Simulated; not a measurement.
Run report: ZrAl$_{3}$N$_{4}$, geometry relaxation (part 1 of 2)

The run: geometry relaxation of ZrAl$_{3}$N$_{4}$ (8 atoms in the cell). Method and program: DFT, PBE, plane waves, PAW, no spin polarisation.

The structure was made by a generator, so it may or may not be a known phase. Figures and captions count atoms from 1; the log counts them from 0 in places.

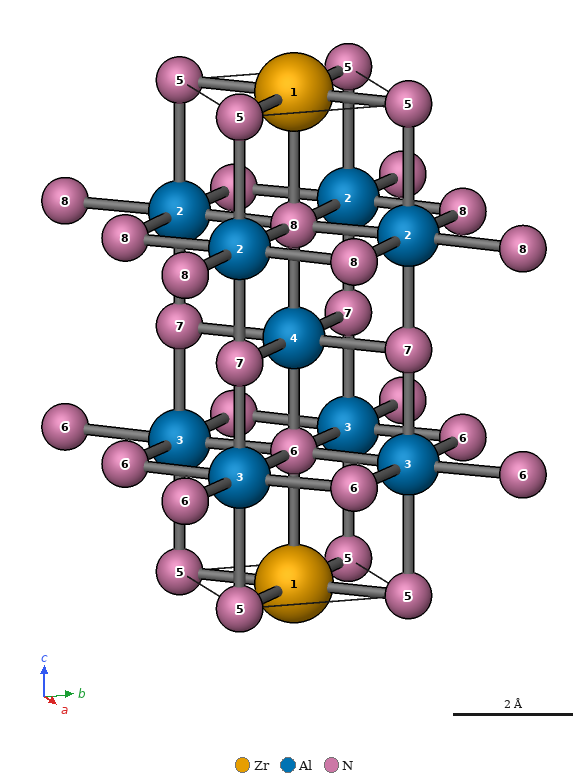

*The structure as given in the input (ball-and-stick view of the cell of the calculation, seen slightly off an axis; bonded neighbours outside the cell are drawn too; atoms are numbered from 1 in the order of the input).*

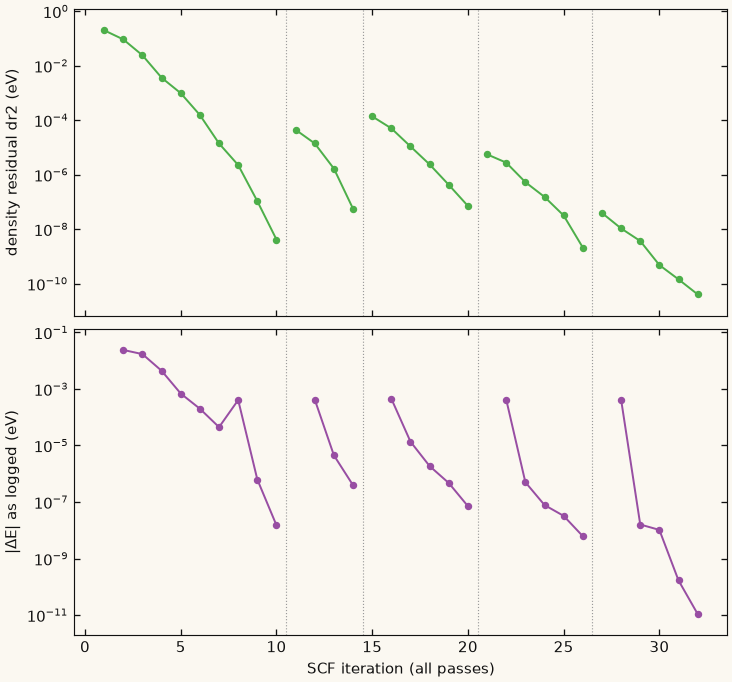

*Convergence of the self-consistent field: density residual dr2 and size of the energy change against the SCF iteration. The dotted lines part the SCF passes of the relaxation: geometry steps, rejected trials and re-solves on a re-selected basis.*

The 5 passes take 4 to 10 iterations each, 32 in all.

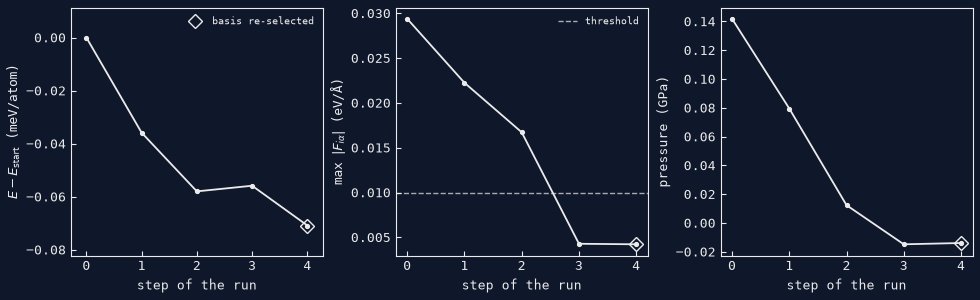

*Progress of the relaxation, step by step (the first geometry is step 0 here and step 1 in the log).*

The largest moves relative to the cell, 0.004 Å, are those of Al2 and Al3. By element the largest moves are Al 0.004 Å, N 0.002 Å. Zr stays in place. Distances before and after: Al2–N5 2.276 → 2.267 Å, Zr1–N6 2.298 → 2.292 Å. The space group stays P4/mmm (No. 123). After 3 geometry steps the energy has fallen by 0.1 meV per atom. The largest force component goes from 0.029 to 0.0042 eV/Å. Pressure: 0.14 GPa at the start and −0.01 GPa at the end. A last SCF at the same geometry on a re-selected plane-wave basis shifts the energy by next to nothing (0.0 meV per atom). (Atoms are counted from 1 in the order of the input.)

The input and output of the run follow.

## Input
```yaml
crystal:
  lattice:
    - [3.0262622699, 0.0, 0.0]
    - [0.0, 3.0262622699, 0.0]
    - [0.0, 0.0, 8.5117241702]
  atoms:
    - { symbol: Zr, position: [0.5, 0.5, 0.0] }
    - { symbol: Al, position: [0.0, 0.0, 0.7325959719] }
    - { symbol: Al, position: [0.0, 0.0, 0.2674040281] }
    - { symbol: Al, position: [0.5, 0.5, 0.5] }
    - { symbol: "N", position: [0.0, 0.0, 0.0] }
    - { symbol: "N", position: [0.5, 0.5, 0.2700194881] }
    - { symbol: "N", position: [0.0, 0.0, 0.5] }
    - { symbol: "N", position: [0.5, 0.5, 0.7299805119] }
basis:
  ecutwfc: 420
kpoints:
  mp_grid: { grid: [12, 12, 6], shift: [0.5, 0.5, 0.5] }
hamiltonian:
  xc: pbe
scf:
  occupations: { method: gaussian, width: 0.1 }
output:
  forces: true
  eigenvalues: true
  stress: true
relax:
  adjacent_minimum: "off"
  f_tol: 0.01
  max_steps: 80
  cell: { stress_tol: 0.05 }
```

Launch command:
```bash
dft run input.yaml --threads 1 --pin off --max-ram 2560MiB --backend cpu --events-out ev --progress --plain --runs-dir out
```

## Log
```
Engine: dft, x86_64-unknown-linux-gnu
Pseudopotentials: kind: paw
Pseudopotential: Zr, paw, valence charge 12, recommended cutoff 420 eV (normal), Zr.paw
Pseudopotential: Al, paw, valence charge 3, recommended cutoff 420 eV (normal), Al.paw
Pseudopotential: N, paw, valence charge 5, recommended cutoff 420 eV (normal), N.paw
Functional definition: PBE
  parameter kappa = 0.804
  parameter beta = 0.06672455060314922
  exchange = pbe_x(kappa = kappa, mu = beta*pi^2/3)
  correlation = pbe_c(beta = beta)
Crystal: 8 atoms, lattice volume = 77.953 Å³
Basis set: ecut = 420 eV, 1501 PW (Γ), exchange–correlation on 48×48×120 points (8 copies of the dense FFT grid, shifted against one another)
Bands: 29, of which v1, the nominal top of the filled ones, is band 21 counted from 1 (20 counted from 0)
Symmetry: 16 space group operations
Space group: P4/mmm (ITA 123), of the structure as read, at distance tolerance 4.3e-5 Å
k-points: 63 of 864
Non-local potential: Zr, projectors of the file, l = 0: 3, l = 1: 2, l = 2: 2, l = 3: 2
Non-local potential: Al, projectors of the file, l = 0: 2, l = 1: 2, l = 2: 1
Non-local potential: N, projectors of the file, l = 0: 2, l = 1: 2, l = 2: 1
PAW form: soft (Blöchl's): semilocal exchange-correlation on the pseudo side does not see the compensation charge
PAW one-centre angular grid: Zr, 590 points (default); XC on 64 Gauss nodes
PAW one-centre angular grid: Al, 110 points (default); XC on 64 Gauss nodes
PAW one-centre angular grid: N, 110 points (default); XC on 64 Gauss nodes
Initial density: superposition of atomic densities (neutral atoms: chi_scale 0, normalization atom), corrected by the library's trained network
Initial wavefunctions: pseudopotential atomic-orbital guess
Functional: x = pbe(κ = 0.804, μ = 0.2195149727645171), c = pbe(β = 0.06672455060314922)
SCF iter   1: F=—  HF=-7341.211764 eV  |F-HF|=—  |Δ(HF+E_count)|=         —  Δρ=7.99e-3  dr2=1.98e-1  ethr=1.77e-3  ⟨swp⟩=8.3  Hψ=9736  notcnv=0  defer=5
preconditioner: auto → Kerker (q_TF=auto, 2.451 Å⁻¹)  [metal: Δε(μ)=0.012 eV  Ē_g=11.907 eV  σ=0.100 eV  W_gap=0.07  n_scr=18 (ndim 8)  ℏωp=24.2 eV  f_vac=0.000  D(μ)=1.36/eV (n_scr^D=4)]
SCF iter   2: F=—  HF=-7341.187814 eV  |F-HF|=—  |Δ(HF+E_count)|=   2.39e-2  Δρ=4.72e-3  dr2=9.15e-2  ethr=4.83e-4  ⟨swp⟩=1.1  Hψ=2338  notcnv=0  defer=15
SCF iter   3: F=—  HF=-7341.170859 eV  |F-HF|=—  |Δ(HF+E_count)|=   1.70e-2  Δρ=2.29e-3  dr2=2.39e-2  ethr=2.23e-4  ⟨swp⟩=2.2  Hψ=2130  notcnv=0  defer=15
SCF iter   4: F=—  HF=-7341.166483 eV  |F-HF|=—  |Δ(HF+E_count)|=   4.38e-3  Δρ=1.04e-3  dr2=3.60e-3  ethr=5.83e-5  ⟨swp⟩=1.6  Hψ=2134  notcnv=0  defer=71
SCF iter   5: F=—  HF=-7341.165798 eV  |F-HF|=—  |Δ(HF+E_count)|=   6.85e-4  Δρ=7.31e-4  dr2=9.73e-4  ethr=8.78e-6  ⟨swp⟩=2.1  Hψ=2514  notcnv=0  defer=142
SCF iter   6: F=—  HF=-7341.165600 eV  |F-HF|=—  |Δ(HF+E_count)|=   1.99e-4  Δρ=2.44e-4  dr2=1.54e-4  ethr=2.37e-6  ⟨swp⟩=2.0  Hψ=2439  notcnv=0  defer=142
SCF iter   7: F=—  HF=-7341.165555 eV  |F-HF|=—  |Δ(HF+E_count)|=   4.44e-5  Δρ=8.68e-5  dr2=1.39e-5  ethr=3.75e-7  ⟨swp⟩=2.2  Hψ=2407  notcnv=0  defer=143
SCF iter   8: F=—  HF=-7341.165150 eV  |F-HF|=—  |Δ(HF+E_count)|=   4.05e-4  Δρ=5.92e-5  dr2=2.24e-6  ethr=3.40e-8  ⟨swp⟩=2.0  Hψ=2707  notcnv=0  defer=152
SCF iter   9: F=—  HF=-7341.165149 eV  |F-HF|=—  |Δ(HF+E_count)|=   6.24e-7  Δρ=1.12e-5  dr2=1.06e-7  ethr=5.46e-9  ⟨swp⟩=2.0  Hψ=2633  notcnv=0  defer=152
SCF iter  10: F=-7341.165149 eV  HF=-7341.165149 eV  |F-HF|=1.46e-9  |Δ(HF+E_count)|=   1.50e-8  Δρ=2.30e-6  dr2=4.14e-9  ethr=2.44e-10  ⟨swp⟩=10.7  Hψ=7520  notcnv=0
SCF 1 converged in 10 iterations: F = -7341.165149 eV  dr2 = 4.14e-9
  greatest PAW one-centre occupation: 0.996 electrons in one spin orbital (limit 2), on the Zr atom at site 0 (counted from 0), in its partial waves of l = 0
relax step   1: F+E_penalty+E_count = -7341.16514921 eV  Δ(F+E_penalty+E_count) = +0.000e0 eV  max|allowed force component| = 2.939e-2 eV/Å  Δτ_max = 0.0000 Å  P = +0.142 GPa  Ω = 77.953 Å³  (10 SCF iters, dr2 threshold 1.00e-7 eV, accepted)
Crystal: 8 atoms, lattice volume = 77.962 Å³
Initial density: handed on by an earlier stage of this run
Initial wavefunctions: those handed on with the density
iter 1 solved again at ethr=9.79e-8 eV; its pass at ethr=3.10e-3 eV (dr2=4.01e-5 eV) is discarded
SCF iter   1: F=—  HF=-7341.165860 eV  |F-HF|=—  |Δ(HF+E_count)|=         —  Δρ=2.48e-4  dr2=4.43e-5  ethr=9.79e-8  ⟨swp⟩=2.0  Hψ=9423  notcnv=0
preconditioner: auto → Kerker (q_TF=auto, 2.451 Å⁻¹)  [metal: Δε(μ)=0.075 eV  Ē_g=12.012 eV  σ=0.100 eV  W_gap=0.39  n_scr=18 (ndim 8)  ℏωp=24.2 eV  f_vac=0.000  D(μ)=0.66/eV (n_scr^D=2)]
SCF iter   2: F=—  HF=-7341.165441 eV  |F-HF|=—  |Δ(HF+E_count)|=   4.19e-4  Δρ=1.34e-4  dr2=1.39e-5  ethr=9.79e-8  ⟨swp⟩=2.5  Hψ=2743  notcnv=0
SCF iter   3: F=—  HF=-7341.165437 eV  |F-HF|=—  |Δ(HF+E_count)|=   4.47e-6  Δρ=4.28e-5  dr2=1.66e-6  ethr=3.38e-8  ⟨swp⟩=2.6  Hψ=3057  notcnv=0
SCF iter   4: F=-7341.165436 eV  HF=-7341.165436 eV  |F-HF|=1.21e-8  |Δ(HF+E_count)|=   3.91e-7  Δρ=1.08e-5  dr2=5.56e-8  ethr=9.00e-10  ⟨swp⟩=5.4  Hψ=7181  notcnv=0
SCF 2 converged in 4 iterations: F = -7341.165436 eV  dr2 = 5.56e-8
relax step   2: F+E_penalty+E_count = -7341.16543611 eV  Δ(F+E_penalty+E_count) = -2.869e-4 eV  max|allowed force component| = 2.225e-2 eV/Å  Δτ_max = 0.0016 Å  P = +0.079 GPa  Ω = 77.962 Å³  energy of the carried Pulay correction = -2.718e-5 eV  (4 SCF iters, dr2 threshold 3.69e-7 eV, accepted)
Crystal: 8 atoms, lattice volume = 77.968 Å³
iter 1 solved again at ethr=2.75e-7 eV; its pass at ethr=3.10e-3 eV (dr2=1.13e-4 eV) is discarded
SCF iter   1: F=—  HF=-7341.166079 eV  |F-HF|=—  |Δ(HF+E_count)|=         —  Δρ=4.17e-4  dr2=1.37e-4  ethr=2.75e-7  ⟨swp⟩=2.0  Hψ=9496  notcnv=0
preconditioner: auto → Kerker (q_TF=auto, 2.451 Å⁻¹)  [metal: Δε(μ)=0.069 eV  Ē_g=12.008 eV  σ=0.100 eV  W_gap=0.37  n_scr=18 (ndim 8)  ℏωp=24.2 eV  f_vac=0.000  D(μ)=0.71/eV (n_scr^D=2)]
SCF iter   2: F=—  HF=-7341.165629 eV  |F-HF|=—  |Δ(HF+E_count)|=   4.50e-4  Δρ=2.30e-4  dr2=4.98e-5  ethr=2.75e-7  ⟨swp⟩=2.0  Hψ=2675  notcnv=0
SCF iter   3: F=—  HF=-7341.165616 eV  |F-HF|=—  |Δ(HF+E_count)|=   1.36e-5  Δρ=7.71e-5  dr2=1.08e-5  ethr=1.21e-7  ⟨swp⟩=2.3  Hψ=2894  notcnv=0
SCF iter   4: F=—  HF=-7341.165614 eV  |F-HF|=—  |Δ(HF+E_count)|=   1.86e-6  Δρ=2.44e-5  dr2=2.36e-6  ethr=2.63e-8  ⟨swp⟩=2.3  Hψ=2340  notcnv=0
SCF iter   5: F=—  HF=-7341.165614 eV  |F-HF|=—  |Δ(HF+E_count)|=   4.69e-7  Δρ=1.21e-5  dr2=4.21e-7  ethr=5.75e-9  ⟨swp⟩=1.8  Hψ=2231  notcnv=0
SCF iter   6: F=-7341.165613 eV  HF=-7341.165613 eV  |F-HF|=5.31e-8  |Δ(HF+E_count)|=   7.11e-8  Δρ=8.28e-6  dr2=7.07e-8  ethr=3.43e-10  ⟨swp⟩=5.0  Hψ=6032  notcnv=0
SCF 3 converged in 6 iterations: F = -7341.165613 eV  dr2 = 7.07e-8
relax step   3: F+E_penalty+E_count = -7341.16561344 eV  Δ(F+E_penalty+E_count) = -1.773e-4 eV  max|allowed force component| = 1.672e-2 eV/Å  Δτ_max = 0.0029 Å  P = +0.012 GPa  Ω = 77.968 Å³  energy of the carried Pulay correction = -4.760e-5 eV  (6 SCF iters, dr2 threshold 1.40e-7 eV, accepted)
Crystal: 8 atoms, lattice volume = 77.979 Å³
iter 1 solved again at ethr=1.30e-8 eV; its pass at ethr=3.10e-3 eV (dr2=5.32e-6 eV) is discarded
SCF iter   1: F=—  HF=-7341.166015 eV  |F-HF|=—  |Δ(HF+E_count)|=         —  Δρ=6.16e-5  dr2=5.54e-6  ethr=1.30e-8  ⟨swp⟩=2.3  Hψ=8585  notcnv=0
preconditioner: auto → Kerker (q_TF=auto, 2.451 Å⁻¹)  [metal: Δε(μ)=0.069 eV  Ē_g=12.007 eV  σ=0.100 eV  W_gap=0.37  n_scr=18 (ndim 8)  ℏωp=24.2 eV  f_vac=0.000  D(μ)=0.74/eV (n_scr^D=2)]
SCF iter   2: F=—  HF=-7341.165596 eV  |F-HF|=—  |Δ(HF+E_count)|=   4.19e-4  Δρ=3.67e-5  dr2=2.75e-6  ethr=1.30e-8  ⟨swp⟩=2.0  Hψ=2925  notcnv=0
SCF iter   3: F=—  HF=-7341.165596 eV  |F-HF|=—  |Δ(HF+E_count)|=   5.01e-7  Δρ=9.93e-6  dr2=5.29e-7  ethr=6.71e-9  ⟨swp⟩=2.3  Hψ=2373  notcnv=0
SCF iter   4: F=—  HF=-7341.165596 eV  |F-HF|=—  |Δ(HF+E_count)|=   7.81e-8  Δρ=6.36e-6  dr2=1.52e-7  ethr=1.29e-9  ⟨swp⟩=1.0  Hψ=1829  notcnv=0
SCF iter   5: F=—  HF=-7341.165596 eV  |F-HF|=—  |Δ(HF+E_count)|=   3.23e-8  Δρ=3.33e-6  dr2=3.16e-8  ethr=3.70e-10  ⟨swp⟩=2.3  Hψ=2644  notcnv=0
SCF iter   6: F=-7341.165596 eV  HF=-7341.165596 eV  |F-HF|=1.06e-9  |Δ(HF+E_count)|=   6.18e-9  Δρ=1.83e-6  dr2=2.11e-9  ethr=4.26e-11  ⟨swp⟩=4.0  Hψ=5197  notcnv=0
SCF 4 converged in 6 iterations: F = -7341.165596 eV  dr2 = 2.11e-9
```

Timing: the run behind this (8 atoms in its input) took 22 s on one thread of Intel Xeon 6975P-C (Granite Rapids), with a peak memory of 0.46 GiB. The host was shared, so the time is rough. The program was a development build.
